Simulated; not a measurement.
The partial phonon density of states against wavenumber computed for MgI2 monolayer (1T).

Level of theory: DFT LDA, scalar-relativistic, plane waves, PAW. Run with cutoff 420 eV, 6×6×1 k-mesh, 3×3×1 q-mesh, fixed occupations. Values taken over the cell's volume include its vacuum. The program's warnings: phonon interpolation lacks quadrupole term, symmetry narrowed by fft grid and vibrations at or below zero. In a sheet or slab the interpolated bending branch near Γ is rough, since the rotational sum rule isn't imposed. Spin-orbit coupling is left out, which can matter for the heavy elements here. The starting cell was built on a prototype and not taken from a measurement.

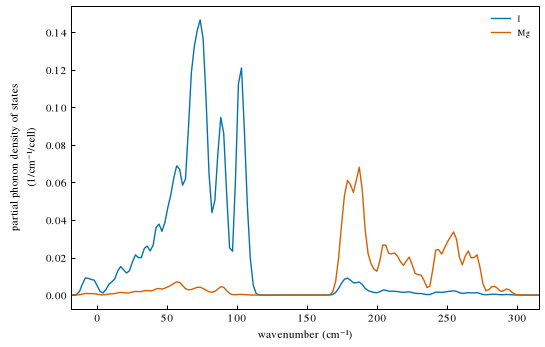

Partial phonon density of states, plotted against wavenumber.

Describe the result.

The top quarter of the spectrum is 91 % motion of Mg, the lightest element. The most distinct maxima of the partial phonon density of states (I) lie at 74, 89 and 103 cm⁻¹, the highest at 73.9 cm⁻¹.

The run (DFPT phonons, LDA, MgI2, 3 atoms, k-mesh 6×6×1, cutoff 420 eV, q-mesh 3×3×1) took 68 s on 4 threads of Intel Xeon 6975P-C (Granite Rapids), shared host.

[Hosts, paths, dates, database ids (printed as entryN), source tags and the programs' standing remarks are cut or masked in the printed files.]
